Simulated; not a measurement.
```xyz
10

C     0.2059   -1.7419    0.1494
Cl   -1.9203    1.7207    1.2841
Cl    1.5280    1.9094   -1.5985
F    -1.3238    1.4671   -1.5280
F     0.9552    1.9628    1.2304
Mo   -0.1342    1.3055   -0.1165
N     0.0587   -0.3466    0.0208
H     1.1773   -1.9781    0.6124
H    -0.6034   -2.1304    0.7904
H     0.1395   -2.2197   -0.8413
```

Geometry: PBE0-D4/def2-SVP; core potentials replace the inner electrons of Mo.

Theory: isolated molecule in a Gaussian basis; Kohn-Sham density functional theory, functional PBE0.

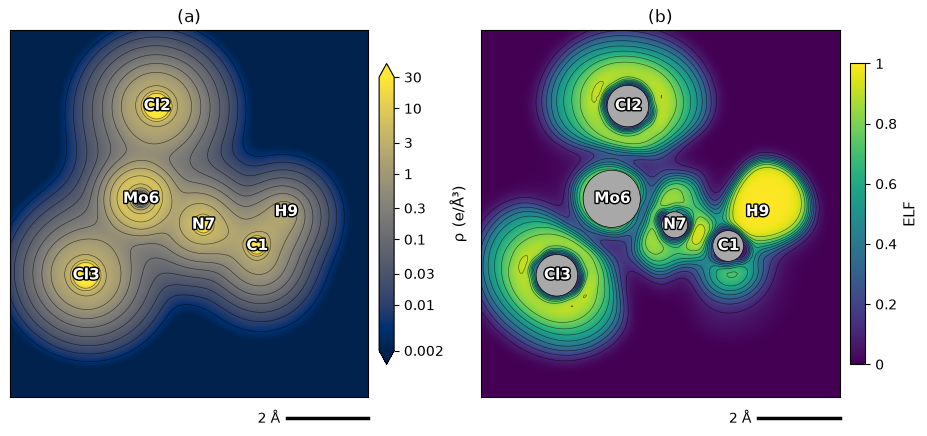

CH₃Cl₂F₂MoN (SMILES C[N]=[Mo]([F])([F])([Cl])[Cl]). (a) electron density; (b) electron localisation function on the plane of atoms Cl2, Mo6 and Cl3. Grey discs cover the atomic cores in the ELF map.

Q: Interpret the plot.

A:
- The section cuts through C, Cl, Mo, N and H sites.
- C–N (1.41 Å): ρ is about 2 e/Å³ halfway, with its minimum of 1.8 e/Å³ about 0.5 Å from C; the ELF peaks at about 0.95 between the atoms: a covalent bond.
- Mo–N (1.67 Å): ρ at the midpoint is about 2 e/Å³; the ELF peaks at about 0.75 in the valence shell of N, 0.6 Å from its nucleus, and is about 0.35 at the midpoint.
- Mo–Cl (2.31 Å): ρ at the midpoint is about 0.65 e/Å³; the ELF peaks at about 0.85 in the valence shell of Cl, 0.8 Å from its nucleus, and is about 0.40 at the midpoint.
- C–H (1.10 Å): the density is about 1.9 e/Å³ at the midpoint; the ELF climbs to about 1 towards the hydrogen, as it does in any bond to H (an ordinary covalent bond to hydrogen).

Time and hardware: the run behind this (10 atoms in its input) took 9.6 s of wall time on 2 threads of Arm Neoverse V2. Command: `dft run input.yaml --threads 2 --pin off --max-ram 6090MiB --events-out events.jsonl --progress --plain --runs-dir runs`. The host was shared, so the time is rough. The program was a development build.
